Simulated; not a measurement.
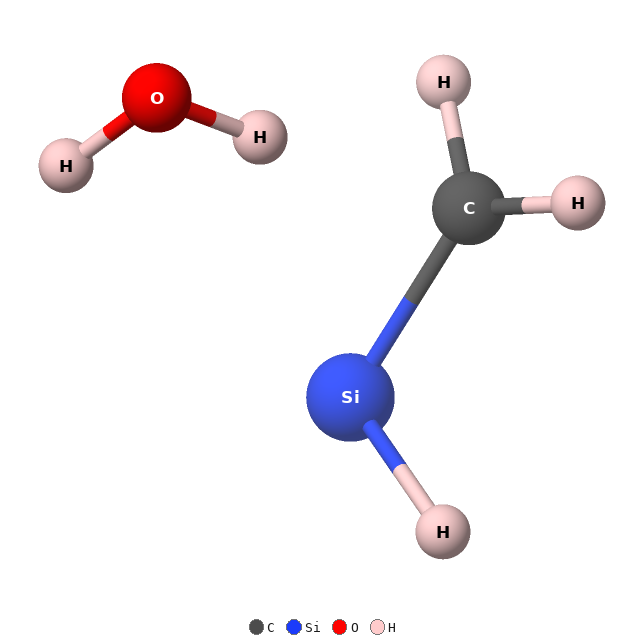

State: charge −1, singlet. Computed geometry: PBE0-D4/def2-TZVPD optimisation. No frequency run is at hand to confirm it as a minimum. Level of theory: RKS PBE-D4/def2-TZVPPD.

Question: What is the dispersion correction?

Answer: −13.7 kJ/mol.

Cost: the PBE-D4/def2-TZVPPD run behind this (8 atoms in its input) took 1.9 s of wall time on 2 threads of Arm Neoverse V2. The host was shared, so the time is rough. The program was a development build.
